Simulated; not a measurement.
# GaNa+ (quartet): inputs that go wrong at distance Ga1–Na2 = 7.573 Å

3 inputs are run for GaNa+ (quartet) as typed; the log has to tell whether the result can be used and what must change.

Method: the settings change from run to run; program: unnamed code, Gaussian basis.

48 further runs of the same task are left out: 15 for a known fault of the program, 29 that didn't finish, 4 set aside as unsound or not needed. Runs told in other sessions of the task aren't counted.

## 1. What is computed

The geometry derives from a PBE0/def2-TZVP stationary point (not a proven minimum). One bond is set to the value named and the two fragments are kept rigid. No spin-orbit coupling is included. The filled d shell of Ga may be among the frozen orbitals whatever the setting's name suggests.

2 atoms, charge 1, spin multiplicity 4.

Atoms are counted from 1 here; the program's logs count them from 0.

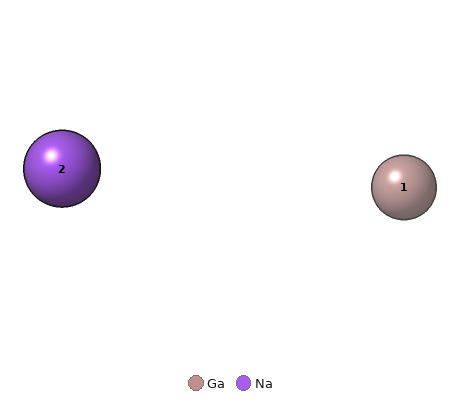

The structure; gallium pink, sodium purple; atoms are numbered from 1 in the order of the file.

Geometry (Å):

```csv
atom,x (Å),y (Å),z (Å)
Ga1,0.0000,0.0000,0.0000
Na2,0.0000,0.0000,7.5730
```

## 2. Input 1

Contents of in.yaml:

```yaml
crystal:
  periodic: [false, false, false]
  atoms:
    - {symbol: Ga, position_ang: [0.000000, 0.000000, 0.000000]}
    - {symbol: Na, position_ang: [0.000000, 0.000000, 7.573000]}
basis:
  gaussian: {orbitals: "6-31G*"}
total_charge: 1
magnetization: {spin_polarized: false, initial_magnetization: 3}
hamiltonian: {xc: pbe0}
correlation: {method: sc_nevpt2, electrons: outside_noble_gas, active_space: {window: {electrons: 5, orbitals: 5}}}
scf: {lower_state_search: off}
```

Run with:

```bash
$ dft run in.yaml --threads 1 --pin off --events-out ev --progress --plain --max-ram 2393MiB
```

Output:

```text
Error: invalid value for `correlation.active_space`: it starts from restricted Hartree–Fock orbitals; set hamiltonian.xc: hf without magnetization.spin_polarized
```

Run time: 0.03 s. Hardware: 1 thread of Arm Neoverse V1, shared host.

Diagnosis: The run was refused. An active space is asked on a functional's orbitals. Fix: start from Hartree-Fock.

## 3. Input 2

Contents of in.yaml:

```yaml
crystal:
  periodic: [false, false, false]
  atoms:
    - {symbol: Ga, position_ang: [0.000000, 0.000000, 0.000000]}
    - {symbol: Na, position_ang: [0.000000, 0.000000, 7.573000]}
basis:
  gaussian: {orbitals: def2-SVP}
total_charge: 1
magnetization: {spin_polarized: true, initial_magnetization: 4}
correlation: {method: ccsdt, electrons: outside_noble_gas}
scf: {lower_state_search: off}
```

Launched as before.

Output:

```text
Error: a molecule whose nuclei and cores have a total charge of 42 cannot have a net charge of 1 together with 4 unpaired electrons
```

Run time: 0.03 s. Hardware: 1 thread of Arm Neoverse V1, shared host.

Diagnosis: The run was refused. The number of unpaired electrons doesn't fit the electron count. Cure: make charge and initial_magnetization agree.

## 4. Input 3

Contents of in.yaml:

```yaml
crystal:
  periodic: [false, false, false]
  atoms:
    - {symbol: Ga, position_ang: [0.000000, 0.000000, 0.000000]}
    - {symbol: Na, position_ang: [0.000000, 0.000000, 7.573000]}
basis:
  gaussian: {orbitals: STO-3G}
total_charge: 1
magnetization: {spin_polarized: false, initial_magnetization: 3}
correlation: {method: sc_nevpt2, electrons: all}
accuracy: high
scf: {omitted_lower_state_checks: [cluster_reference]}
output: {forces: true}
```

Same command.

Output:

```text
Error: this correlation method needs an active space: name one as the reference
```

Run time: 0.03 s. Hardware: 1 thread of Arm Neoverse V1, shared host.

What is wrong: The run was refused. This method needs an active space and has none. Cure: add an active_space block.

## 5. How the runs ended

```csv
input,level,ended,cause,time
1,"NEVPT2(5,5)/6-31G*",refused,an active space is asked on a functional's orbitals,0.03 s
2,CCSDT on UHF/def2-SVP,refused,the number of unpaired electrons doesn't fit the electron count,0.03 s
3,'sc_nevpt2'/STO-3G,refused,this method needs an active space and has none,0.03 s
```

3 refused.
